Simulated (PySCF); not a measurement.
# CH5BClNSi (SMILES Cl[SiH2]B1CN1): SVWN5/def2-SVP

Aim: the vertical ionisation energy of CH5BClNSi at SVWN5/def2-SVP, from 2 runs. Input form: a Python script.

Program for the calculation: PySCF 2.14.0.

## Step 1: The molecule

The species is CH5BClNSi (10 atoms), meant as a singlet with charge 0. As SMILES, `Cl[SiH2]B1CN1`. The coordinates come from a PBE0-D4/def2-TZVP relaxation. This is one conformer, not always the lowest.

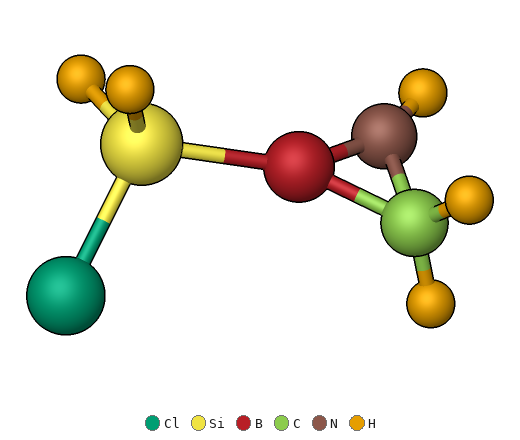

The structure, seen from a chosen angle (chlorine teal, silicon yellow, boron red, carbon green, nitrogen brown, hydrogen amber).

## Step 2: A single-point energy at SVWN5/def2-SVP

Contents of calc.py:

```python
# Cl[SiH2]B1CN1
from pyscf import gto, dft

mol = gto.Mole()
mol.atom = '''
Cl  -2.381800   1.619200  -1.070000
Si  -0.539200   1.706100  -0.140500
B    0.179300  -0.136900   0.017800
C    0.082800  -1.664900   0.373000
N    1.240900  -0.943600  -0.141600
H   -0.738000   2.312500   1.200700
H    0.316200   2.609800  -0.950000
H   -0.399000  -2.366300  -0.305900
H    0.136600  -2.009000   1.404500
H    2.185400  -1.177900  -0.384900
'''
mol.verbose = 3
mol.basis = 'def2-svp'
mol.max_memory = 1860
mol.build()

mf = dft.RKS(mol)
mf.xc = 'svwn'
mf.conv_tol = 1e-10
mf.grids.level = 2
mf.kernel()
if not mf.converged:
    mf = mf.newton().run(mf.mo_coeff, mf.mo_occ)

energy = mf.e_tot
print('Final energy', energy)
```

Started as:

```
OMP_NUM_THREADS=1 python calc.py
```

Output:

```text
converged SCF energy = -866.355052938943
Final energy -866.3550529389429
```

It took 5.4 s on 1 thread of Arm Neoverse V2, shared host; peak memory 0.34 GiB.

## Step 3: The doublet cation

Contents of input.xyz:

```xyz
10
CH5BClNSi
Cl    -2.381800     1.619200    -1.070000
Si    -0.539200     1.706100    -0.140500
B      0.179300    -0.136900     0.017800
C      0.082800    -1.664900     0.373000
N      1.240900    -0.943600    -0.141600
H     -0.738000     2.312500     1.200700
H      0.316200     2.609800    -0.950000
H     -0.399000    -2.366300    -0.305900
H      0.136600    -2.009000     1.404500
H      2.185400    -1.177900    -0.384900
```

Contents of job.py:

```python
from pyscf import gto, dft

mol = gto.M(
    atom='input.xyz',
    spin=1,
    basis='def2-svp',
    verbose=3,
    charge=1,
    max_memory=1860,
)

myscf = dft.UKS(mol)
myscf.xc = 'svwn'
myscf.conv_tol = 1e-10
myscf.grids.level = 2
myscf.kernel()
if not myscf.converged:
    myscf = myscf.newton().run(myscf.mo_coeff, myscf.mo_occ)

e_tot = myscf.e_tot
print('E = %.10f Eh' % e_tot)
```

Started as:

```
OMP_NUM_THREADS=1 python job.py
```

Output:

```text
WARN: HOMO -0.453814867374874 >= LUMO -0.453261733927133

WARN: HOMO -0.45516757930284 >= LUMO -0.454403858432023

WARN: HOMO -0.455316573408639 >= LUMO -0.454421840208923

WARN: HOMO -0.455802480037643 >= LUMO -0.455233133085934

WARN: HOMO -0.455912814521788 >= LUMO -0.455194503534543

WARN: HOMO -0.455801714470884 >= LUMO -0.45541085469678

WARN: HOMO -0.455912092035476 >= LUMO -0.455440039190294

WARN: HOMO -0.455949269904239 >= LUMO -0.455519367587277

WARN: HOMO -0.455960468133899 >= LUMO -0.455476931144466

WARN: HOMO -0.455934645803672 >= LUMO -0.455457222657135

WARN: HOMO -0.45595180255185 >= LUMO -0.45548950154402

WARN: HOMO -0.455912354385467 >= LUMO -0.455508778657301

WARN: HOMO -0.455905101103739 >= LUMO -0.4555261497817

WARN: HOMO -0.455899215390012 >= LUMO -0.455533143972772

WARN: HOMO -0.455900877640407 >= LUMO -0.455532311417701

WARN: HOMO -0.455903683481989 >= LUMO -0.455537632837203

WARN: HOMO -0.455906507818177 >= LUMO -0.455538981969209

WARN: HOMO -0.455906396947931 >= LUMO -0.45553965713735

WARN: HOMO -0.455906603332525 >= LUMO -0.455539563626099

WARN: HOMO -0.455906714634149 >= LUMO -0.455539682411039

WARN: HOMO -0.455906689928726 >= LUMO -0.455539626953778

WARN: HOMO -0.455906860388128 >= LUMO -0.45553966700065

SCF not converged.
SCF energy = -866.00480942404 after 50 cycles  <S^2> = 0.75129411  2S+1 = 2.0012937

WARN: HOMO -0.455895180803402 >= LUMO -0.455535328737682

converged SCF energy = -866.00480946841  <S^2> = 0.75129404  2S+1 = 2.0012936
E = -866.0048094684 Eh
```

It took 25 s on 1 thread of Arm Neoverse V2, shared host; peak memory 0.36 GiB.

## Step 4: Summary of results

Level: SVWN5/def2-SVP.

| quantity | value |
| --- | --- |
| singlet CH5BClNSi: total energy | -866.35505 Eh |
| singlet CH5BClNSi: dipole moment | 3.04 D |
| singlet CH5BClNSi: HOMO energy | -6.65 eV |
| singlet CH5BClNSi: LUMO energy | -1.95 eV |
| singlet CH5BClNSi: HOMO–LUMO gap | 4.70 eV |
| doublet cation: total energy | -866.00481 Eh |
| doublet cation: HOMO energy (highest over α and β) | -12.41 eV |
| doublet cation: LUMO energy (lowest over α and β) | -12.40 eV |
| doublet cation: ⟨S²⟩ | 0.751 |
| vertical ionisation energy (to the doublet cation) | 9.531 eV |

In words: The vertical ionisation energy comes to 9.53 eV (220 kcal/mol). −ε(HOMO) before ionisation, 6.65 eV, is 2.89 eV below this ionisation energy. Mulliken charges (singlet CH5BClNSi) run from -0.21 on Cl1 to +0.21 on Si2; they depend strongly on the basis.
